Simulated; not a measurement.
**CO$_{2}$: molecular dynamics (part 1 of 2)**

System: CO$_{2}$ (disordered cell, 30 atoms in the cell).
Method: DFT PBEsol, scalar-relativistic, plane waves, PAW, no spin polarisation.

It belongs to a series of runs on one base structure; here: dynamics from the last frame of the run before. Figures and captions count atoms from 1; the log counts them from 0 in places.

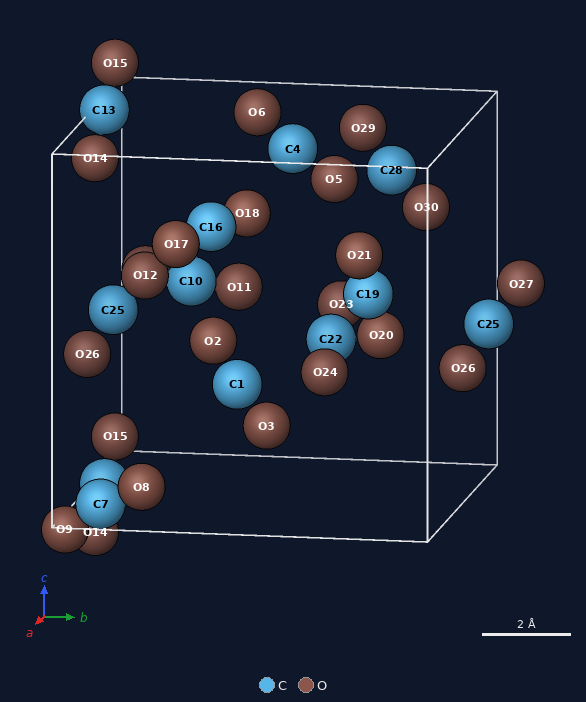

*The structure as given in the input (spheres-only view of the cell of the calculation, seen slightly off an axis; atoms are numbered from 1 in the order of the input).*

**Input**
```yaml
crystal:
  lattice:
    - [8.706588, 0.0, 0.0]
    - [0.0, 8.706588, 0.0]
    - [0.0, 0.0, 8.706588]
  atoms:
    - { symbol: C, position: [0.7561485, 0.44806408, 0.35057184] }
    - { symbol: O, position: [0.75371589, 0.38375838, 0.46442005] }
    - { symbol: O, position: [0.7533701, 0.52611163, 0.24244669] }
    - { symbol: C, position: [0.40788027, 0.53136977, 0.91276692] }
    - { symbol: O, position: [0.39990031, 0.64103868, 0.83394786] }
    - { symbol: O, position: [0.39397066, 0.43487683, 1.00340538] }
    - { symbol: C, position: [0.95161676, 0.12031819, 1.05850999] }
    - { symbol: O, position: [0.99123449, 0.23699783, 1.11678154] }
    - { symbol: O, position: [0.91014899, 0.0180347, 0.97756322] }
    - { symbol: C, position: [0.42352172, 0.264262, 0.55110044] }
    - { symbol: O, position: [0.35407212, 0.37762433, 0.52622412] }
    - { symbol: O, position: [0.49223266, 0.15310401, 0.5762633] }
    - { symbol: C, position: [0.47374804, 0.0420777, 1.01154669] }
    - { symbol: O, position: [0.53894254, 0.02909572, 0.89484069] }
    - { symbol: O, position: [0.39108421, 0.05463077, 1.12080025] }
    - { symbol: C, position: [0.8200009, 0.39016215, 0.78341187] }
    - { symbol: O, position: [0.93146364, 0.31683408, 0.75697815] }
    - { symbol: O, position: [0.71451488, 0.46576378, 0.80010884] }
    - { symbol: C, position: [0.67249178, 0.78177726, 0.58748436] }
    - { symbol: O, position: [0.61275761, 0.80327643, 0.46622252] }
    - { symbol: O, position: [0.73323423, 0.76859805, 0.70340956] }
    - { symbol: C, position: [0.22534489, 0.59954633, 0.36824293] }
    - { symbol: O, position: [0.11042593, 0.60496384, 0.43770056] }
    - { symbol: O, position: [0.3435663, 0.6044046, 0.30373597] }
    - { symbol: C, position: [0.16995238, 1.00915786, 0.41277481] }
    - { symbol: O, position: [0.1946997, 0.9443445, 0.29712683] }
    - { symbol: O, position: [0.13992062, 1.08944406, 0.51786841] }
    - { symbol: C, position: [0.10184858, 0.73809065, 0.8000164] }
    - { symbol: O, position: [0.07170337, 0.65596848, 0.90384928] }
    - { symbol: O, position: [0.13565099, 0.83573135, 0.71196708] }
basis:
  ecutwfc: 420.0
kpoints:
  mp_grid: { grid: [1, 1, 1] }
hamiltonian:
  xc: pbesol
scf:
  occupations: { method: fermi_dirac, width: 0.02 }
  lower_state_search: "off"
md:
  timestep: 1
  n_steps: 400
  ensemble: nve
  temperature: 400.0
  initial_velocities: maxwell_boltzmann
  seed: 957635
```

Run on 1 thread of AMD EPYC (Zen 4), 24 GiB of memory available, shared host.

Command:
```bash
dft run input.yaml --threads 1 --pin off --max-ram 3072MiB --backend cpu --events-out ev --progress --plain --runs-dir out
```

**The program's output**
```
Warning: md: disabling space-group detection — thermal motion breaks the input geometry's symmetry, so no spatial operation reduces the k-mesh or symmetrises the density; time reversal is kept, so that k and −k are solved as one point where they differ and the mesh holds both, and exact exchange and, on two spinor components, a DFT+U term hold to it where the run has them: on two components no moment then forms, and a state that bears one, which a typed moment (crystal.atoms[].spin; refused beside efield: under a hybrid functional) reaches, can lie lower, under hf by electronvolts; crystal.symmetry.detect: false (a key that needs symmetry detection or time reversal refuses this as the deck is read) with time_reversal: false beside it drops time reversal too
Engine: dft, x86_64-unknown-linux-gnu
Pseudopotentials: kind: paw
Pseudopotential: C, paw, valence charge 4, recommended cutoff 420 eV (normal), C.paw
Pseudopotential: O, paw, valence charge 6, recommended cutoff 420 eV (normal), O.paw
Functional definition: PBEsol
  exchange = pbesol_x
  correlation = pbesol_c
Crystal: 30 atoms, lattice volume = 660.000 Å³
Basis set: ecut = 420 eV, 12965 PW (Γ), exchange–correlation on 120×120×120 points (8 copies of the dense FFT grid, shifted against one another)
Bands: 110, of which v1, the nominal top of the filled ones, is band 80 counted from 1 (79 counted from 0)
Symmetry: 1 space group operations
k-points: 1
Non-local potential: C, projectors of the file, l = 0: 2, l = 1: 2, l = 2: 1
Non-local potential: O, projectors of the file, l = 0: 2, l = 1: 2, l = 2: 1
PAW form: soft (Blöchl's): semilocal exchange-correlation on the pseudo side does not see the compensation charge
PAW frozen core: C, regenerated for the run's functional, and the local potential with it (the file was generated under x = pbe(κ = 0.804, μ = 0.2195149727645171), c = pbe(β = 0.06672455060314922))
PAW frozen core: O, regenerated for the run's functional, and the local potential with it (the file was generated under x = pbe(κ = 0.804, μ = 0.2195149727645171), c = pbe(β = 0.06672455060314922))
PAW one-centre angular grid: C, 110 points (default); XC on 64 Gauss nodes
PAW one-centre angular grid: O, 110 points (default); XC on 64 Gauss nodes
Initial density: superposition of atomic densities (neutral atoms: chi_scale 0, normalization atom), corrected by the library's trained network
Initial wavefunctions: pseudopotential atomic-orbital guess
Functional: x = pbesol(κ = 0.804, μ = 0.12345679012345678), c = pbesol(β = 0.046)
SCF iter   1: F=—  HF=-13671.007207 eV  |F-HF|=—  |Δ(HF+E_count)|=         —  Δρ=5.67e-3  dr2=1.63e-1  ethr=1.77e-3  ⟨swp⟩=7.0  Hψ=443  notcnv=0  defer=17
preconditioner: auto → Resta (q_TF=auto, 2.154 Å⁻¹)  ε∞=2.4  [insulator: Δε(μ)=6.151 eV  Ē_g=15.506 eV  σ=0.020 eV  W_gap=1.00  n_scr=92 (ndim 8)  ℏωp=18.3 eV  f_vac=0.413  D(μ)=0.00/eV (n_scr^D=0)  ε∞_Penn≈2.4  vacuum switching on, ρ_ref=1.7e-2 e/Å³]
SCF iter   2: F=—  HF=-13670.976785 eV  |F-HF|=—  |Δ(HF+E_count)|=   3.04e-2  Δρ=2.20e-3  dr2=2.48e-2  ethr=1.02e-4  ⟨swp⟩=3.0  Hψ=192  notcnv=0  defer=26
SCF iter   3: F=—  HF=-13670.979336 eV  |F-HF|=—  |Δ(HF+E_count)|=   2.55e-3  Δρ=1.61e-3  dr2=1.57e-2  ethr=1.55e-5  ⟨swp⟩=3.0  Hψ=171  notcnv=0  defer=26
SCF iter   4: F=—  HF=-13670.977097 eV  |F-HF|=—  |Δ(HF+E_count)|=   2.24e-3  Δρ=4.64e-4  dr2=9.69e-4  ethr=9.82e-6  ⟨swp⟩=3.0  Hψ=161  notcnv=0  defer=26
SCF iter   5: F=—  HF=-13670.977347 eV  |F-HF|=—  |Δ(HF+E_count)|=   2.49e-4  Δρ=2.24e-4  dr2=2.98e-4  ethr=6.06e-7  ⟨swp⟩=2.0  Hψ=157  notcnv=0  defer=26
SCF iter   6: F=—  HF=-13670.977316 eV  |F-HF|=—  |Δ(HF+E_count)|=   3.01e-5  Δρ=6.34e-5  dr2=1.64e-5  ethr=1.86e-7  ⟨swp⟩=2.0  Hψ=159  notcnv=0  defer=26
SCF iter   7: F=—  HF=-13670.977152 eV  |F-HF|=—  |Δ(HF+E_count)|=   1.65e-4  Δρ=2.76e-5  dr2=2.52e-6  ethr=1.03e-8  ⟨swp⟩=2.0  Hψ=179  notcnv=0  defer=26
SCF iter   8: F=—  HF=-13670.977155 eV  |F-HF|=—  |Δ(HF+E_count)|=   3.16e-6  Δρ=8.49e-6  dr2=3.54e-7  ethr=1.57e-9  ⟨swp⟩=2.0  Hψ=138  notcnv=0  defer=26
SCF iter   9: F=—  HF=-13670.977155 eV  |F-HF|=—  |Δ(HF+E_count)|=   1.50e-7  Δρ=3.47e-6  dr2=6.64e-8  ethr=2.21e-10  ⟨swp⟩=2.0  Hψ=154  notcnv=0  defer=26
SCF iter  10: F=-13670.977155 eV  HF=-13670.977155 eV  |F-HF|=2.32e-9  |Δ(HF+E_count)|=  9.55e-10  Δρ=1.24e-6  dr2=5.14e-9  ethr=1.87e-11  ⟨swp⟩=4.0  Hψ=334  notcnv=0
SCF 1 converged in 10 iterations: F = -13670.977155 eV  dr2 = 5.14e-9
  greatest PAW one-centre occupation: 0.887 electrons in one spin orbital (limit 2), on the O atom at site 20 (counted from 0), in its partial waves of l = 0
md step     0: t =     0.00 fs  T =   400.0 K  F+E_penalty+E_count = -13670.97715485 eV  E_kin = 1.499416 eV  conserved = -13669.47773887 eV  (10 SCF iters)
Initial density: handed on by an earlier stage of this run
Initial wavefunctions: those handed on with the density
iter 1 solved again at ethr=1.34e-5 eV; its pass at ethr=3.10e-3 eV (dr2=2.15e-2 eV) is discarded
SCF iter   1: F=—  HF=-13671.029193 eV  |F-HF|=—  |Δ(HF+E_count)|=         —  Δρ=2.68e-3  dr2=2.21e-2  ethr=1.34e-5  ⟨swp⟩=4.0  Hψ=522  notcnv=0
preconditioner: auto → Resta (q_TF=auto, 2.154 Å⁻¹)  ε∞=2.4  [insulator: Δε(μ)=6.197 eV  Ē_g=15.561 eV  σ=0.020 eV  W_gap=1.00  n_scr=92 (ndim 8)  ℏωp=18.3 eV  f_vac=0.410  D(μ)=0.00/eV (n_scr^D=0)  ε∞_Penn≈2.4]
SCF iter   2: F=—  HF=-13671.022325 eV  |F-HF|=—  |Δ(HF+E_count)|=   6.87e-3  Δρ=1.12e-3  dr2=4.40e-3  ethr=1.34e-5  ⟨swp⟩=2.0  Hψ=214  notcnv=0
SCF iter   3: F=—  HF=-13671.021447 eV  |F-HF|=—  |Δ(HF+E_count)|=   8.78e-4  Δρ=6.45e-4  dr2=2.26e-3  ethr=2.75e-6  ⟨swp⟩=2.0  Hψ=188  notcnv=0
SCF iter   4: F=—  HF=-13671.021007 eV  |F-HF|=—  |Δ(HF+E_count)|=   4.40e-4  Δρ=1.04e-4  dr2=9.76e-5  ethr=1.42e-6  ⟨swp⟩=2.0  Hψ=188  notcnv=0
SCF iter   5: F=—  HF=-13671.020954 eV  |F-HF|=—  |Δ(HF+E_count)|=   5.30e-5  Δρ=6.78e-5  dr2=2.65e-5  ethr=6.10e-8  ⟨swp⟩=2.0  Hψ=168  notcnv=0
SCF iter   6: F=—  HF=-13671.020824 eV  |F-HF|=—  |Δ(HF+E_count)|=   1.31e-4  Δρ=1.88e-5  dr2=2.46e-6  ethr=1.66e-8  ⟨swp⟩=2.0  Hψ=185  notcnv=0
SCF iter   7: F=—  HF=-13671.020825 eV  |F-HF|=—  |Δ(HF+E_count)|=   1.38e-6  Δρ=1.42e-5  dr2=1.26e-6  ethr=1.54e-9  ⟨swp⟩=2.0  Hψ=176  notcnv=0
SCF iter   8: F=—  HF=-13671.020825 eV  |F-HF|=—  |Δ(HF+E_count)|=   1.77e-7  Δρ=3.30e-6  dr2=7.12e-8  ethr=7.86e-10  ⟨swp⟩=2.0  Hψ=175  notcnv=0
SCF iter   9: F=-13671.020825 eV  HF=-13671.020825 eV  |F-HF|=4.31e-9  |Δ(HF+E_count)|=   2.57e-8  Δρ=1.36e-6  dr2=1.29e-8  ethr=1.87e-11  ⟨swp⟩=4.0  Hψ=334  notcnv=0
SCF 2 converged in 9 iterations: F = -13671.020825 eV  dr2 = 1.29e-8
md step     1: t =     1.00 fs  T =   411.0 K  F+E_penalty+E_count = -13671.02082475 eV  E_kin = 1.540821 eV  conserved = -13669.48000407 eV  (9 SCF iters)
[... from here on the SCF iterations and repeated set-up lines of each step are left out, up to the last step ...]
md step     2: t =     2.00 fs  T =   410.6 K  F+E_penalty+E_count = -13671.01973530 eV  E_kin = 1.539251 eV  conserved = -13669.48048431 eV  (9 SCF iters)
md step     3: t =     3.00 fs  T =   397.5 K  F+E_penalty+E_count = -13670.96843229 eV  E_kin = 1.489899 eV  conserved = -13669.47853360 eV  (9 SCF iters)
md step     4: t =     4.00 fs  T =   379.2 K  F+E_penalty+E_count = -13670.89720769 eV  E_kin = 1.421477 eV  conserved = -13669.47573089 eV  (9 SCF iters)
md step     5: t =     5.00 fs  T =   366.5 K  F+E_penalty+E_count = -13670.84831501 eV  E_kin = 1.373800 eV  conserved = -13669.47451487 eV  (6 SCF iters)
md step     6: t =     6.00 fs  T =   364.0 K  F+E_penalty+E_count = -13670.84029130 eV  E_kin = 1.364608 eV  conserved = -13669.47568291 eV  (6 SCF iters)
md step     7: t =     7.00 fs  T =   367.9 K  F+E_penalty+E_count = -13670.85650391 eV  E_kin = 1.378946 eV  conserved = -13669.47755803 eV  (5 SCF iters)
md step     8: t =     8.00 fs  T =   371.1 K  F+E_penalty+E_count = -13670.86927133 eV  E_kin = 1.391227 eV  conserved = -13669.47804452 eV  (5 SCF iters)
md step     9: t =     9.00 fs  T =   371.8 K  F+E_penalty+E_count = -13670.87056622 eV  E_kin = 1.393691 eV  conserved = -13669.47687551 eV  (5 SCF iters)
md step    10: t =    10.00 fs  T =   373.9 K  F+E_penalty+E_count = -13670.87696325 eV  E_kin = 1.401533 eV  conserved = -13669.47542976 eV  (9 SCF iters)
md step    11: t =    11.00 fs  T =   382.7 K  F+E_penalty+E_count = -13670.90978237 eV  E_kin = 1.434638 eV  conserved = -13669.47514409 eV  (6 SCF iters)
md step    12: t =    12.00 fs  T =   399.3 K  F+E_penalty+E_count = -13670.97310684 eV  E_kin = 1.496676 eV  conserved = -13669.47643127 eV  (5 SCF iters)
md step    13: t =    13.00 fs  T =   418.5 K  F+E_penalty+E_count = -13671.04705653 eV  E_kin = 1.568593 eV  conserved = -13669.47846381 eV  (5 SCF iters)
md step    14: t =    14.00 fs  T =   432.2 K  F+E_penalty+E_count = -13671.10008048 eV  E_kin = 1.620260 eV  conserved = -13669.47982077 eV  (5 SCF iters)
md step    15: t =    15.00 fs  T =   435.0 K  F+E_penalty+E_count = -13671.11025862 eV  E_kin = 1.630575 eV  conserved = -13669.47968407 eV  (4 SCF iters)
md step    16: t =    16.00 fs  T =   426.8 K  F+E_penalty+E_count = -13671.07807557 eV  E_kin = 1.599695 eV  conserved = -13669.47838074 eV  (6 SCF iters)
md step    17: t =    17.00 fs  T =   412.3 K  F+E_penalty+E_count = -13671.02240461 eV  E_kin = 1.545597 eV  conserved = -13669.47680797 eV  (5 SCF iters)
md step    18: t =    18.00 fs  T =   397.9 K  F+E_penalty+E_count = -13670.96732373 eV  E_kin = 1.491691 eV  conserved = -13669.47563271 eV  (5 SCF iters)
md step    19: t =    19.00 fs  T =   388.5 K  F+E_penalty+E_count = -13670.93143174 eV  E_kin = 1.456370 eV  conserved = -13669.47506190 eV  (5 SCF iters)
md step    20: t =    20.00 fs  T =   386.4 K  F+E_penalty+E_count = -13670.92373700 eV  E_kin = 1.448610 eV  conserved = -13669.47512667 eV  (9 SCF iters)
md step    21: t =    21.00 fs  T =   391.3 K  F+E_penalty+E_count = -13670.94272728 eV  E_kin = 1.466836 eV  conserved = -13669.47589124 eV  (6 SCF iters)
md step    22: t =    22.00 fs  T =   399.8 K  F+E_penalty+E_count = -13670.97600411 eV  E_kin = 1.498841 eV  conserved = -13669.47716345 eV  (5 SCF iters)
md step    23: t =    23.00 fs  T =   407.1 K  F+E_penalty+E_count = -13671.00428274 eV  E_kin = 1.526125 eV  conserved = -13669.47815804 eV  (5 SCF iters)
md step    24: t =    24.00 fs  T =   409.6 K  F+E_penalty+E_count = -13671.01349852 eV  E_kin = 1.535524 eV  conserved = -13669.47797408 eV  (5 SCF iters)
md step    25: t =    25.00 fs  T =   408.4 K  F+E_penalty+E_count = -13671.00749252 eV  E_kin = 1.530806 eV  conserved = -13669.47668608 eV  (5 SCF iters)
md step    26: t =    26.00 fs  T =   408.2 K  F+E_penalty+E_count = -13671.00587464 eV  E_kin = 1.530155 eV  conserved = -13669.47571998 eV  (5 SCF iters)
md step    27: t =    27.00 fs  T =   412.4 K  F+E_penalty+E_count = -13671.02267061 eV  E_kin = 1.546064 eV  conserved = -13669.47660690 eV  (5 SCF iters)
md step    28: t =    28.00 fs  T =   417.7 K  F+E_penalty+E_count = -13671.04466279 eV  E_kin = 1.565611 eV  conserved = -13669.47905154 eV  (5 SCF iters)
md step    29: t =    29.00 fs  T =   415.1 K  F+E_penalty+E_count = -13671.03664704 eV  E_kin = 1.555883 eV  conserved = -13669.48076377 eV  (5 SCF iters)
md step    30: t =    30.00 fs  T =   398.8 K  F+E_penalty+E_count = -13670.97488179 eV  E_kin = 1.495103 eV  conserved = -13669.47977893 eV  (9 SCF iters)
md step    31: t =    31.00 fs  T =   373.2 K  F+E_penalty+E_count = -13670.87542969 eV  E_kin = 1.398839 eV  conserved = -13669.47659064 eV  (5 SCF iters)
md step    32: t =    32.00 fs  T =   350.3 K  F+E_penalty+E_count = -13670.78680970 eV  E_kin = 1.313155 eV  conserved = -13669.47365516 eV  (5 SCF iters)
md step    33: t =    33.00 fs  T =   341.6 K  F+E_penalty+E_count = -13670.75357843 eV  E_kin = 1.280472 eV  conserved = -13669.47310648 eV  (5 SCF iters)
md step    34: t =    34.00 fs  T =   349.3 K  F+E_penalty+E_count = -13670.78428955 eV  E_kin = 1.309275 eV  conserved = -13669.47501416 eV  (5 SCF iters)
md step    35: t =    35.00 fs  T =   366.2 K  F+E_penalty+E_count = -13670.85012273 eV  E_kin = 1.372558 eV  conserved = -13669.47756498 eV  (6 SCF iters)
md step    36: t =    36.00 fs  T =   382.2 K  F+E_penalty+E_count = -13670.91164637 eV  E_kin = 1.432774 eV  conserved = -13669.47887211 eV  (5 SCF iters)
md step    37: t =    37.00 fs  T =   391.8 K  F+E_penalty+E_count = -13670.94733774 eV  E_kin = 1.468829 eV  conserved = -13669.47850834 eV  (6 SCF iters)
md step    38: t =    38.00 fs  T =   395.8 K  F+E_penalty+E_count = -13670.96103961 eV  E_kin = 1.483652 eV  conserved = -13669.47738738 eV  (5 SCF iters)
md step    39: t =    39.00 fs  T =   398.1 K  F+E_penalty+E_count = -13670.96883101 eV  E_kin = 1.492144 eV  conserved = -13669.47668656 eV  (5 SCF iters)
md step    40: t =    40.00 fs  T =   401.2 K  F+E_penalty+E_count = -13670.98100046 eV  E_kin = 1.504059 eV  conserved = -13669.47694194 eV  (9 SCF iters)
md step    41: t =    41.00 fs  T =   404.3 K  F+E_penalty+E_count = -13670.99343603 eV  E_kin = 1.515675 eV  conserved = -13669.47776099 eV  (5 SCF iters)
md step    42: t =    42.00 fs  T =   404.1 K  F+E_penalty+E_count = -13670.99308746 eV  E_kin = 1.514779 eV  conserved = -13669.47830848 eV  (5 SCF iters)
md step    43: t =    43.00 fs  T =   398.1 K  F+E_penalty+E_count = -13670.97040908 eV  E_kin = 1.492297 eV  conserved = -13669.47811249 eV  (5 SCF iters)
md step    44: t =    44.00 fs  T =   386.8 K  F+E_penalty+E_count = -13670.92715286 eV  E_kin = 1.449893 eV  conserved = -13669.47726004 eV  (5 SCF iters)
md step    45: t =    45.00 fs  T =   373.5 K  F+E_penalty+E_count = -13670.87609995 eV  E_kin = 1.400116 eV  conserved = -13669.47598434 eV  (5 SCF iters)
md step    46: t =    46.00 fs  T =   363.6 K  F+E_penalty+E_count = -13670.83758278 eV  E_kin = 1.363019 eV  conserved = -13669.47456423 eV  (5 SCF iters)
md step    47: t =    47.00 fs  T =   362.9 K  F+E_penalty+E_count = -13670.83407577 eV  E_kin = 1.360372 eV  conserved = -13669.47370328 eV  (5 SCF iters)
md step    48: t =    48.00 fs  T =   374.6 K  F+E_penalty+E_count = -13670.87855393 eV  E_kin = 1.404121 eV  conserved = -13669.47443259 eV  (5 SCF iters)
md step    49: t =    49.00 fs  T =   395.4 K  F+E_penalty+E_count = -13670.95936785 eV  E_kin = 1.482334 eV  conserved = -13669.47703348 eV  (5 SCF iters)
md step    50: t =    50.00 fs  T =   415.4 K  F+E_penalty+E_count = -13671.03725837 eV  E_kin = 1.557128 eV  conserved = -13669.48012996 eV  (9 SCF iters)
md step    51: t =    51.00 fs  T =   422.9 K  F+E_penalty+E_count = -13671.06656498 eV  E_kin = 1.585112 eV  conserved = -13669.48145299 eV  (5 SCF iters)
md step    52: t =    52.00 fs  T =   413.2 K  F+E_penalty+E_count = -13671.02869222 eV  E_kin = 1.548809 eV  conserved = -13669.47988294 eV  (5 SCF iters)
md step    53: t =    53.00 fs  T =   392.5 K  F+E_penalty+E_count = -13670.94803029 eV  E_kin = 1.471324 eV  conserved = -13669.47670633 eV  (5 SCF iters)
md step    54: t =    54.00 fs  T =   372.9 K  F+E_penalty+E_count = -13670.87235045 eV  E_kin = 1.397701 eV  conserved = -13669.47464919 eV  (5 SCF iters)
md step    55: t =    55.00 fs  T =   362.1 K  F+E_penalty+E_count = -13670.83255223 eV  E_kin = 1.357205 eV  conserved = -13669.47534709 eV  (5 SCF iters)
md step    56: t =    56.00 fs  T =   357.8 K  F+E_penalty+E_count = -13670.81900265 eV  E_kin = 1.341313 eV  conserved = -13669.47768963 eV  (5 SCF iters)
md step    57: t =    57.00 fs  T =   351.8 K  F+E_penalty+E_count = -13670.79791446 eV  E_kin = 1.318901 eV  conserved = -13669.47901373 eV  (5 SCF iters)
md step    58: t =    58.00 fs  T =   339.4 K  F+E_penalty+E_count = -13670.75024880 eV  E_kin = 1.272347 eV  conserved = -13669.47790223 eV  (5 SCF iters)
md step    59: t =    59.00 fs  T =   324.8 K  F+E_penalty+E_count = -13670.69291474 eV  E_kin = 1.217542 eV  conserved = -13669.47537284 eV  (5 SCF iters)
md step    60: t =    60.00 fs  T =   317.6 K  F+E_penalty+E_count = -13670.66416309 eV  E_kin = 1.190554 eV  conserved = -13669.47360882 eV  (9 SCF iters)
md step    61: t =    61.00 fs  T =   324.6 K  F+E_penalty+E_count = -13670.69068338 eV  E_kin = 1.216604 eV  conserved = -13669.47407962 eV  (6 SCF iters)
md step    62: t =    62.00 fs  T =   343.7 K  F+E_penalty+E_count = -13670.76493627 eV  E_kin = 1.288434 eV  conserved = -13669.47650214 eV  (5 SCF iters)
md step    63: t =    63.00 fs  T =   365.5 K  F+E_penalty+E_count = -13670.84916656 eV  E_kin = 1.370043 eV  conserved = -13669.47912370 eV  (5 SCF iters)
md step    64: t =    64.00 fs  T =   379.2 K  F+E_penalty+E_count = -13670.90167767 eV  E_kin = 1.421451 eV  conserved = -13669.48022636 eV  (5 SCF iters)
md step    65: t =    65.00 fs  T =   379.8 K  F+E_penalty+E_count = -13670.90318161 eV  E_kin = 1.423746 eV  conserved = -13669.47943601 eV  (5 SCF iters)
md step    66: t =    66.00 fs  T =   369.8 K  F+E_penalty+E_count = -13670.86374268 eV  E_kin = 1.386159 eV  conserved = -13669.47758409 eV  (6 SCF iters)
md step    67: t =    67.00 fs  T =   356.2 K  F+E_penalty+E_count = -13670.81112766 eV  E_kin = 1.335389 eV  conserved = -13669.47573895 eV  (5 SCF iters)
automatic band count: iteration
[...]
SCF 401 converged in 9 iterations: F = -13670.872656 eV  dr2 = 7.66e-9
md step   400: t =   400.00 fs  T =   373.2 K  F+E_penalty+E_count = -13670.87265582 eV  E_kin = 1.399000 eV  conserved = -13669.47365557 eV  (9 SCF iters)
```

The PBEsol dynamics run behind this (30 atoms in its input) took 14 min of wall time on one thread of AMD EPYC 9B14 (Zen 4). The machine was shared with other jobs. The program was a development build.
